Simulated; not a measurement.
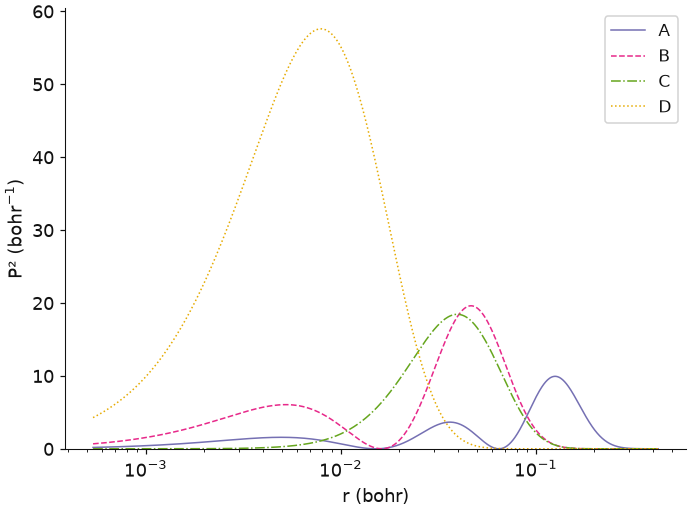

Np⁸⁴⁺ (Z = 93, 9 electrons); electrons: 1s1 2s2 2p5 3s1 (high spin). Theory: scalar-relativistic Kohn-Sham, HCTH/407, spin-polarised, spherical densities, finite nucleus (computed with the in-house radial solver).

```
Z 93
configuration 1s1 2s2 2p5 3s1
relativity scalar-relativistic
functional hcth_407
spin polarised
nucleus finite rms 5.7436 fm
c 137.035999084
```

The plot shows the radial probability densities P² of 2p up, 1s up, 2s up and 3s up.

Question: Which curve belongs to which orbital?

Answer: A is 3s up; B is 2s up; C is 2p up; D is 1s up. 1s up: outer maximum at 0.00793 bohr, ⟨r⟩ = 0.0134 bohr, 0 nodes, eigenvalue −130.0 keV; 2p up: outer maximum at 0.0396 bohr, ⟨r⟩ = 0.0509 bohr, 0 nodes, eigenvalue −27.66 keV; 2s up: outer maximum at 0.0467 bohr, ⟨r⟩ = 0.0550 bohr, 1 node, eigenvalue −31.44 keV; 3s up: outer maximum at 0.126 bohr, ⟨r⟩ = 0.132 bohr, 2 nodes, eigenvalue −13.00 keV.

Cost: the run behind this took 0.11 s of wall time on one thread (processor not recorded).
